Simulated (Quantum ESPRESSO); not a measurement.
# K2S (antifluorite type): gap and tunnelling decay against the lattice constant, part 2 of 4

How does squeezing or stretching K2S (antifluorite type) change its quality as a tunnel barrier?

Quantum ESPRESSO 7.5; plane-wave DFT, PBE, GBRV ultrasoft pseudopotentials.

So far: The structure; Self-consistent run, a = 7.003 Å.

The structure was built from a prototype and need not be the compound's stable phase.

### 3. Complex band structure, a = 7.003 Å

Level of this step: complex band structure by pwcond; plane-wave DFT, PBE, GBRV ultrasoft pseudopotentials (Quantum ESPRESSO).

ikind = 0 solves one period of the crystal for all kz, real and complex, at each energy and k across. ewind and epsproj trim the two-dimensional plane-wave basis; nz1 sets the subslabs.

a0.cbs.in reads:

```
&inputcond
  outdir = './out'
  prefixl = 'a0.scf'
  band_file = 'a0.cbs'
  ikind = 0
  ewind = 4.0
  epsproj = 1e-05
  nz1 = 7
  energy0 = 7.02
  denergy = -0.27
/
3
  0.00000000 0.00000000 1.00000000
  0.50000000 0.00000000 1.00000000
  0.50000000 0.50000000 1.00000000
31
```

Run with:

```bash
OMP_NUM_THREADS=1 mpirun -n 4 pwcond.x -in a0.cbs.in > a0.cbs.out
```

The log of the run:

```text
[banner, memory and clock lines left out]
Program PWCOND v.7.5 starts

          URL

     ./out/a0.scf.save/

     IMPORTANT: XC functional enforced from input :
     Exchange-correlation= PBE
                           (   1   4   3   4   0   0   0)
     Any further DFT definition will be discarded
     Please, verify this is what you really want

     Reading collected, re-writing distributed wavefunctions

===== INPUT FILE containing the left lead =====

     GEOMETRY:

     lattice parameter (alat)  =       9.3577  a.u.
     the volume                =    1158.8280 (a.u.)^3
     the cross section         =      87.5661 (a.u.)^2
     l of the unit cell        =       1.4142 (alat)
     number of atoms/cell      =            6
     number of atomic types    =            2

     crystal axes: (cart. coord. in units of alat)
               a(1) = (  1.0000  0.0000  0.0000 )
               a(2) = (  0.0000  1.0000  0.0000 )
               a(3) = (  0.0000  0.0000  1.4142 )

   Cartesian axes

     site n.     atom                  positions (alat units)
          1        S      tau(  1)=(  0.0000  0.0000  1.4142  )
          2        K      tau(  2)=(  0.5000  0.0000  0.3536  )
          3        K      tau(  3)=(  0.0000  0.5000  0.3536  )
          4        S      tau(  4)=(  0.5000  0.5000  0.7071  )
          5        K      tau(  5)=(  0.5000  0.0000  1.0607  )
          6        K      tau(  6)=(  0.0000  0.5000  1.0607  )

     nr1s                      =           40
     nr2s                      =           40
     nr3s                      =           54
     nr1sx                     =           40
     nr2sx                     =           40
     nr3sx                     =           54
     nr1                       =           45
     nr2                       =           45
     nr3                       =           60
     nr1x                      =           45
     nr2x                      =           45
     nr3x                      =           60

 _______________________________
  Radii of nonlocal spheres:

     type       ibeta     ang. mom.          radius (alat units)
       S          1         0                    0.1611
       S          2         0                    0.1611
       S          3         1                    0.1611
       S          4         1                    0.1611
       S          5         2                    0.1611
       S          6         2                    0.1611
       K          1         0                    0.2164
       K          2         0                    0.2164
       K          3         1                    0.2164
       K          4         1                    0.2164
       K          5         2                    0.2164
       K          6         2                    0.2164
----- General information -----

----- Complex band structure calculation -----

     nrx                       =           40
     nry                       =           40
     nz1                       =            7

     energy0               =         7.0E+00
     denergy               =        -2.7E-01
     nenergy               =         31
     ecut2d                =         4.0E+01
     ewind                 =         4.0E+00
     epsproj               =         1.0E-05

     number of k_|| points=    3
                       cryst. coord.
        k(    1) = (   0.0000000   0.0000000), wk =   0.3333333
        k(    2) = (   0.5000000   0.0000000), wk =   0.3333333
        k(    3) = (   0.5000000   0.5000000), wk =   0.3333333
----- Information about left lead -----

     nocros                   =           18
     noins                    =           90
     norb                     =          126
     norbf                    =          126
     nrz                      =           54

      iorb      type   ibeta   ang. mom.   m       position (alat)
        1        1       1        0        1   taunew(   1)=(  0.0000  0.0000  0.0000)
        2        1       2        0        1   taunew(   2)=(  0.0000  0.0000  0.0000)
        3        1       3        1        1   taunew(   3)=(  0.0000  0.0000  0.0000)
        4        1       3        1        2   taunew(   4)=(  0.0000  0.0000  0.0000)
        5        1       3        1        3   taunew(   5)=(  0.0000  0.0000  0.0000)
        6        1       4        1        1   taunew(   6)=(  0.0000  0.0000  0.0000)
        7        1       4        1        2   taunew(   7)=(  0.0000  0.0000  0.0000)
        8        1       4        1        3   taunew(   8)=(  0.0000  0.0000  0.0000)
        9        1       5        2        1   taunew(   9)=(  0.0000  0.0000  0.0000)
       10        1       5        2        2   taunew(  10)=(  0.0000  0.0000  0.0000)
       11        1       5        2        3   taunew(  11)=(  0.0000  0.0000  0.0000)
       12        1       5        2        4   taunew(  12)=(  0.0000  0.0000  0.0000)
       13        1       5        2        5   taunew(  13)=(  0.0000  0.0000  0.0000)
       14        1       6        2        1   taunew(  14)=(  0.0000  0.0000  0.0000)
       15        1       6        2        2   taunew(  15)=(  0.0000  0.0000  0.0000)
       16        1       6        2        3   taunew(  16)=(  0.0000  0.0000  0.0000)
       17        1       6        2        4   taunew(  17)=(  0.0000  0.0000  0.0000)
       18        1       6        2        5   taunew(  18)=(  0.0000  0.0000  0.0000)
       19        2       1        0        1   taunew(  19)=(  0.5000  0.0000  0.3536)
       20        2       2        0        1   taunew(  20)=(  0.5000  0.0000  0.3536)
       21        2       3        1        1   taunew(  21)=(  0.5000  0.0000  0.3536)
       22        2       3        1        2   taunew(  22)=(  0.5000  0.0000  0.3536)
       23        2       3        1        3   taunew(  23)=(  0.5000  0.0000  0.3536)
       24        2       4        1        1   taunew(  24)=(  0.5000  0.0000  0.3536)
       25        2       4        1        2   taunew(  25)=(  0.5000  0.0000  0.3536)
       26        2       4        1        3   taunew(  26)=(  0.5000  0.0000  0.3536)
       27        2       5        2        1   taunew(  27)=(  0.5000  0.0000  0.3536)
       28        2       5        2        2   taunew(  28)=(  0.5000  0.0000  0.3536)
       29        2       5        2        3   taunew(  29)=(  0.5000  0.0000  0.3536)
       30        2       5        2        4   taunew(  30)=(  0.5000  0.0000  0.3536)
       31        2       5        2        5   taunew(  31)=(  0.5000  0.0000  0.3536)
       32        2       6        2        1   taunew(  32)=(  0.5000  0.0000  0.3536)
[...]
56        1       2        0        1   taunew(  56)=(  0.5000  0.5000  0.7071)
       57        1       3        1        1   taunew(  57)=(  0.5000  0.5000  0.7071)
       58        1       3        1        2   taunew(  58)=(  0.5000  0.5000  0.7071)
       59        1       3        1        3   taunew(  59)=(  0.5000  0.5000  0.7071)
       60        1       4        1        1   taunew(  60)=(  0.5000  0.5000  0.7071)
       61        1       4        1        2   taunew(  61)=(  0.5000  0.5000  0.7071)
       62        1       4        1        3   taunew(  62)=(  0.5000  0.5000  0.7071)
       63        1       5        2        1   taunew(  63)=(  0.5000  0.5000  0.7071)
       64        1       5        2        2   taunew(  64)=(  0.5000  0.5000  0.7071)
       65        1       5        2        3   taunew(  65)=(  0.5000  0.5000  0.7071)
       66        1       5        2        4   taunew(  66)=(  0.5000  0.5000  0.7071)
       67        1       5        2        5   taunew(  67)=(  0.5000  0.5000  0.7071)
       68        1       6        2        1   taunew(  68)=(  0.5000  0.5000  0.7071)
       69        1       6        2        2   taunew(  69)=(  0.5000  0.5000  0.7071)
       70        1       6        2        3   taunew(  70)=(  0.5000  0.5000  0.7071)
       71        1       6        2        4   taunew(  71)=(  0.5000  0.5000  0.7071)
       72        1       6        2        5   taunew(  72)=(  0.5000  0.5000  0.7071)
       73        2       1        0        1   taunew(  73)=(  0.5000  0.0000  1.0607)
       74        2       2        0        1   taunew(  74)=(  0.5000  0.0000  1.0607)
       75        2       3        1        1   taunew(  75)=(  0.5000  0.0000  1.0607)
       76        2       3        1        2   taunew(  76)=(  0.5000  0.0000  1.0607)
       77        2       3        1        3   taunew(  77)=(  0.5000  0.0000  1.0607)
       78        2       4        1        1   taunew(  78)=(  0.5000  0.0000  1.0607)
       79        2       4        1        2   taunew(  79)=(  0.5000  0.0000  1.0607)
       80        2       4        1        3   taunew(  80)=(  0.5000  0.0000  1.0607)
       81        2       5        2        1   taunew(  81)=(  0.5000  0.0000  1.0607)
       82        2       5        2        2   taunew(  82)=(  0.5000  0.0000  1.0607)
       83        2       5        2        3   taunew(  83)=(  0.5000  0.0000  1.0607)
       84        2       5        2        4   taunew(  84)=(  0.5000  0.0000  1.0607)
       85        2       5        2        5   taunew(  85)=(  0.5000  0.0000  1.0607)
       86        2       6        2        1   taunew(  86)=(  0.5000  0.0000  1.0607)
       87        2       6        2        2   taunew(  87)=(  0.5000  0.0000  1.0607)
       88        2       6        2        3   taunew(  88)=(  0.5000  0.0000  1.0607)
       89        2       6        2        4   taunew(  89)=(  0.5000  0.0000  1.0607)
       90        2       6        2        5   taunew(  90)=(  0.5000  0.0000  1.0607)
       91        2       1        0        1   taunew(  91)=(  0.0000  0.5000  1.0607)
       92        2       2        0        1   taunew(  92)=(  0.0000  0.5000  1.0607)
       93        2       3        1        1   taunew(  93)=(  0.0000  0.5000  1.0607)
       94        2       3        1        2   taunew(  94)=(  0.0000  0.5000  1.0607)
       95        2       3        1        3   taunew(  95)=(  0.0000  0.5000  1.0607)
       96        2       4        1        1   taunew(  96)=(  0.0000  0.5000  1.0607)
       97        2       4        1        2   taunew(  97)=(  0.0000  0.5000  1.0607)
       98        2       4        1        3   taunew(  98)=(  0.0000  0.5000  1.0607)
       99        2       5        2        1   taunew(  99)=(  0.0000  0.5000  1.0607)
      100        2       5        2        2   taunew( 100)=(  0.0000  0.5000  1.0607)
      101        2       5        2        3   taunew( 101)=(  0.0000  0.5000  1.0607)
      102        2       5        2        4   taunew( 102)=(  0.0000  0.5000  1.0607)
      103        2       5        2        5   taunew( 103)=(  0.0000  0.5000  1.0607)
      104        2       6        2        1   taunew( 104)=(  0.0000  0.5000  1.0607)
      105        2       6        2        2   taunew( 105)=(  0.0000  0.5000  1.0607)
      106        2       6        2        3   taunew( 106)=(  0.0000  0.5000  1.0607)
      107        2       6        2        4   taunew( 107)=(  0.0000  0.5000  1.0607)
      108        2       6        2        5   taunew( 108)=(  0.0000  0.5000  1.0607)
      109        1       1        0        1   taunew( 109)=(  0.0000  0.0000  1.4142)
      110        1       2        0        1   taunew( 110)=(  0.0000  0.0000  1.4142)
      111        1       3        1        1   taunew( 111)=(  0.0000  0.0000  1.4142)
      112        1       3        1        2   taunew( 112)=(  0.0000  0.0000  1.4142)
      113        1       3        1        3   taunew( 113)=(  0.0000  0.0000  1.4142)
      114        1       4        1        1   taunew( 114)=(  0.0000  0.0000  1.4142)
      115        1       4        1        2   taunew( 115)=(  0.0000  0.0000  1.4142)
      116        1       4        1        3   taunew( 116)=(  0.0000  0.0000  1.4142)
      117        1       5        2        1   taunew( 117)=(  0.0000  0.0000  1.4142)
      118        1       5        2        2   taunew( 118)=(  0.0000  0.0000  1.4142)
      119        1       5        2        3   taunew( 119)=(  0.0000  0.0000  1.4142)
      120        1       5        2        4   taunew( 120)=(  0.0000  0.0000  1.4142)
      121        1       5        2        5   taunew( 121)=(  0.0000  0.0000  1.4142)
      122        1       6        2        1   taunew( 122)=(  0.0000  0.0000  1.4142)
      123        1       6        2        2   taunew( 123)=(  0.0000  0.0000  1.4142)
      124        1       6        2        3   taunew( 124)=(  0.0000  0.0000  1.4142)
      125        1       6        2        4   taunew( 125)=(  0.0000  0.0000  1.4142)
      126        1       6        2        5   taunew( 126)=(  0.0000  0.0000  1.4142)
 ngper, shell number =          277          39
 ngper, n2d =          277         200
---  E-Ef =    7.0200000  k =    0.0000000   0.0000000
---  ie =          1  ik =          1
 Nchannels of the left tip =            2
 Right moving states:
   k1(2pi/a)   k2(2pi/a)   E-Ef (eV)
  -0.1455721  -0.0000000   7.0200000
   0.4983462   0.0000000   7.0200000
 Left moving states:
   k1(2pi/a)   k2(2pi/a)   E-Ef (eV)
   0.1455721  -0.0000000   7.0200000
  -0.4983462  -0.0000000   7.0200000

---  E-Ef =    6.7500000  k =    0.0000000   0.0000000
---  ie =          2  ik =          1
 Nchannels of the left tip =            3
 Right moving states:
   k1(2pi/a)   k2(2pi/a)   E-Ef (eV)
  -0.0720377  -0.0000000   6.7500000
  -0.1953062  -0.0000000   6.7500000
   0.4454010   0.0000000   6.7500000
 Left moving states:
   k1(2pi/a)   k2(2pi/a)   E-Ef (eV)
   0.0720377  -0.0000000   6.7500000
   0.1953062  -0.0000000   6.7500000
  -0.4454010  -0.0000000   6.7500000
[... further energies and points left out ...]
---  E-Ef =   -0.8100000  k =    0.5000000   0.5000000
---  ie =         30  ik =          3
 Nchannels of the left tip =            2
 Right moving states:
   k1(2pi/a)   k2(2pi/a)   E-Ef (eV)
   0.2460283   0.0000000  -0.8100000
   0.2460283   0.0000000  -0.8100000
 Left moving states:
   k1(2pi/a)   k2(2pi/a)   E-Ef (eV)
  -0.2460283   0.0000000  -0.8100000
  -0.2460283   0.0000000  -0.8100000

---  E-Ef =   -1.0800000  k =    0.5000000   0.5000000
---  ie =         31  ik =          3
 Nchannels of the left tip =            0
 Right moving states:
   k1(2pi/a)   k2(2pi/a)   E-Ef (eV)
 Left moving states:
   k1(2pi/a)   k2(2pi/a)   E-Ef (eV)

Note: The following floating-point exceptions are signalling: IEEE_UNDERFLOW_FLAG IEEE_DENORMAL
Note: The following floating-point exceptions are signalling: IEEE_UNDERFLOW_FLAG IEEE_DENORMAL
Note: The following floating-point exceptions are signalling: IEEE_UNDERFLOW_FLAG IEEE_DENORMAL
Note: The following floating-point exceptions are signalling: IEEE_UNDERFLOW_FLAG IEEE_DENORMAL
```

Elapsed: 5.6 min, on 4 MPI ranks of Intel Xeon Platinum 8488C (Sapphire Rapids), shared host; peak memory 0.55 GiB.

This step gave:

- peak of the smallest κ at the zone centre: 0.326 Å⁻¹
- energy of the peak at the zone centre: 0.81 eV
- peak of the smallest κ at (1/2, 0): 0.618 Å⁻¹
- peak of the smallest κ at (1/2, 1/2): 0.597 Å⁻¹

K across = (0, 0) in the cell's reciprocal vectors; values within 0.0025 1/Å of each other count once, columns are sorted by size at each energy, a dash where no further value was kept. Im kz of the slowest decaying states against energy, zero at the highest filled level of the SCF mesh:

| energy (eV) | decay 1 (Å⁻¹) | decay 2 (Å⁻¹) | decay 3 (Å⁻¹) |
| --- | --- | --- | --- |
| -1.08 | 0.368 | 0.602 | 0.789 |
| -0.54 | 0.318 | 0.507 | 0.767 |
| 0.00 | 0.032 | 0.261 | 0.544 |
| 0.27 | 0.302 | 0.456 | 0.545 |
| 0.81 | 0.326 | 0.531 | 0.698 |
| 1.35 | 0.312 | 0.5 | 0.665 |
| 2.16 | 0.233 | 0.423 | 0.608 |
| 2.70 | 0.103 | 0.343 | 0.565 |
| 3.24 | 0.21 | 0.515 | 0.626 |
| 3.78 | 0.457 | 0.572 | 0.736 |
| 4.59 | 0.115 | 0.344 | 0.467 |
| 5.13 | 0.066 | 0.234 | 0.329 |
| 5.67 | 0.232 | 0.709 | 1.21 |
| 6.48 | 0.274 | 0.601 | 1.11 |
| 7.02 | 0.175 | 0.249 | 0.487 |

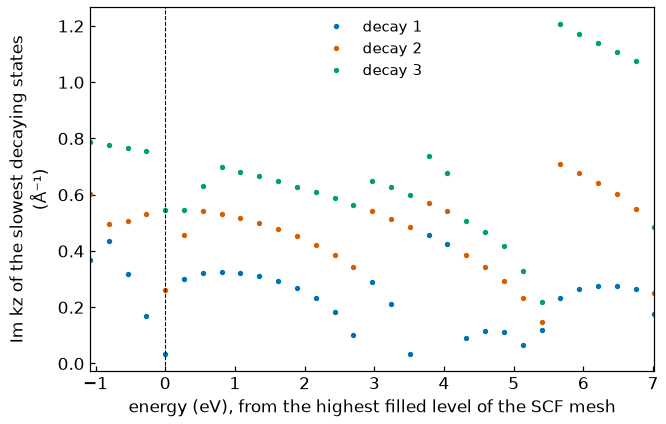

Im kz of the slowest decaying states, plotted against energy.

K across = (1/2, 0) in the cell's reciprocal vectors; values within 0.0025 1/Å of each other count once, columns are sorted by size at each energy, a dash where no further value was kept. The Im kz of the slowest decaying states by energy, zero at the highest filled level of the SCF mesh:

```csv
energy (eV),decay 1 (Å⁻¹),decay 2 (Å⁻¹),decay 3 (Å⁻¹)
-1.08,0.512,0.696,0.878
-0.54,0.141,0.683,0.734
0.00,0.297,0.602,0.683
0.27,0.431,0.68,0.73
0.81,0.554,0.664,0.826
1.35,0.618,0.634,0.869
2.16,0.565,0.67,0.899
2.70,0.502,0.682,0.832
3.24,0.42,0.678,0.754
3.78,0.303,0.655,0.676
4.59,0.552,0.586,0.814
5.13,0.08,0.449,0.511
5.67,0.087,0.262,0.385
6.48,0.294,0.554,0.759
7.02,0.244,0.509,0.704
```

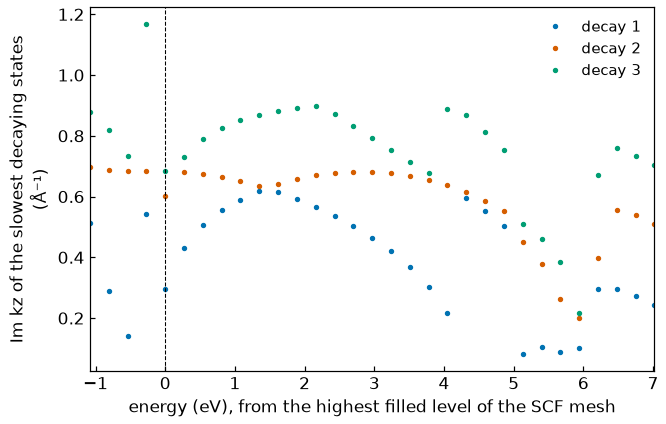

Im kz of the slowest decaying states against energy.

K across = (1/2, 1/2) in the cell's reciprocal vectors; values within 0.0025 1/Å of each other count once, columns are sorted by size at each energy, a dash where no further value was kept. Im kz of the slowest decaying states against energy, zero at the highest filled level of the SCF mesh:

```csv
energy (eV),decay 1 (Å⁻¹),decay 2 (Å⁻¹),decay 3 (Å⁻¹)
-1.08,0.215,0.915,1.07
-0.27,0.655,1.03,1.07
0.00,0.024,0.111,0.121
0.81,0.454,0.681,0.972
1.62,0.573,0.64,0.897
2.43,0.53,0.63,0.823
3.51,0.05,0.053,0.654
4.32,0.314,0.619,0.634
5.13,0.34,0.39,0.533
6.21,0.267,0.34,0.574
7.02,0.073,0.097,0.495
```

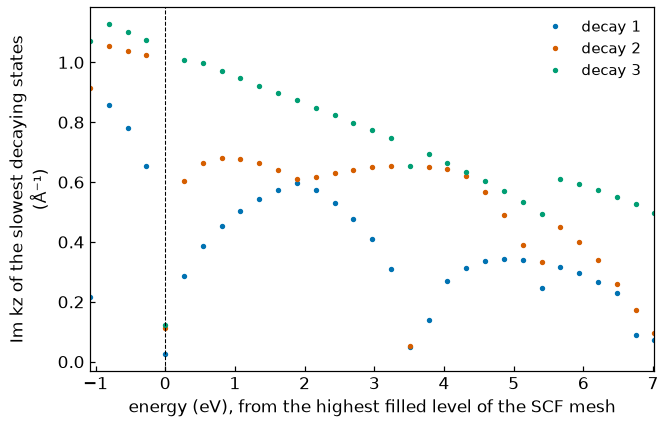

Im kz of the slowest decaying states, plotted against energy.

### 4. Ground state, a = 7.226 Å

a1.scf.in reads:

```
&control
  prefix = 'a1.scf'
  outdir = './out'
  pseudo_dir = './pseudo'
  calculation = 'scf'
  tprnfor = .true.
/
&system
  ibrav = 0
  nat = 6
  ntyp = 2
  ecutwfc = 40
  ecutrho = 200
  occupations = 'fixed'
  nbnd = 28
/
&electrons
  conv_thr = 1e-09
  mixing_beta = 0.6
  electron_maxstep = 120
/
ATOMIC_SPECIES
  S   32.0600  s_pbe_v1.4.uspp.F.UPF
  K   39.0983  k_pbe_v1.4.uspp.F.UPF
CELL_PARAMETERS angstrom
  5.10955360085399 0.00000000000000 0.00000000000000
  0.00000000000000 5.10955360085399 0.00000000000000
  0.00000000000000 0.00000000000000 7.22600000000000
ATOMIC_POSITIONS crystal
  S   0.000000000000 0.000000000000 0.000000000000
  K   0.500000000000 0.000000000000 0.250000000000
  K   0.000000000000 0.500000000000 0.250000000000
  S   0.500000000000 0.500000000000 0.500000000000
  K   0.500000000000 0.000000000000 0.750000000000
  K   0.000000000000 0.500000000000 0.750000000000
K_POINTS automatic
  6 6 4 0 0 0
```

Run with:

```bash
OMP_NUM_THREADS=1 mpirun -n 4 pw.x -nk 4 -in a1.scf.in > a1.scf.out
```

The log of the run:

```text
[banner, memory and clock lines left out]
Program PWSCF v.7.5 starts
[...]
Message from routine setup:
[...]
number of electrons       =        48.00
     number of Kohn-Sham states=           28
     kinetic-energy cutoff     =      40.0000  Ry
     charge density cutoff     =     200.0000  Ry
[...]
number of k points=    30
[...]
Dense  grid:    60805 G-vectors     FFT dimensions: (  45,  45,  64)
[...]
Starting wfcs are   40 randomized atomic wfcs
[...]
estimated scf accuracy    <       1.11158753 Ry
[...]
estimated scf accuracy    <       0.48339533 Ry
[...]
estimated scf accuracy    <       0.01941998 Ry
[...]
estimated scf accuracy    <       0.00954295 Ry
[...]
estimated scf accuracy    <       0.00250544 Ry
[...]
estimated scf accuracy    <       0.00080365 Ry
[...]
estimated scf accuracy    <       0.00004164 Ry
[...]
estimated scf accuracy    <       0.00000608 Ry
[...]
estimated scf accuracy    <       0.00000336 Ry
[...]
estimated scf accuracy    <       0.00000037 Ry
[...]
estimated scf accuracy    <       0.00000001 Ry
[...]
estimated scf accuracy    <       0.00000006 Ry
[...]
estimated scf accuracy    <          9.0E-09 Ry
[...]
estimated scf accuracy    <          1.5E-09 Ry
[...]
highest occupied, lowest unoccupied level (ev):     3.1546    5.7228
!    total energy              =    -276.61399081 Ry
     estimated scf accuracy    <          2.1E-10 Ry
[...]
one-electron contribution =    -104.81068287 Ry
     hartree contribution      =      65.85635717 Ry
     xc contribution           =     -53.47178337 Ry
     ewald contribution        =    -184.18788175 Ry
     convergence has been achieved in  15 iterations
[...]
Total force =     0.000003     Total SCF correction =     0.000005
[...]
```

Run time: 42 s. Hardware: 4 MPI ranks; peak memory 0.47 GiB; 2.8 min of CPU time.

This step gave:

| Quantity | Value |
| --- | --- |
| free energy | -3763.5251 eV |
| valence top, on the run's zero | 3.155 eV |
| conduction bottom, on the run's zero | 5.723 eV |
| gap by band count | 2.568 eV |

[end of part 2 of 4]

[Logs are printed without paths, hosts, clocks, repeated set-up lines and the standing remarks that a program may print on its own settings, such as how far it seeks lower states.]

[Hosts, paths, dates, database ids (printed as entryN), source tags and the programs' standing remarks are cut or masked in the printed files.]

[Maps of the electrostatic potential energy from the unnamed code leave out the sawtooth potential of an applied field or a dipole correction, so their vacuum need not be flat; planar profiles and work functions include it.]
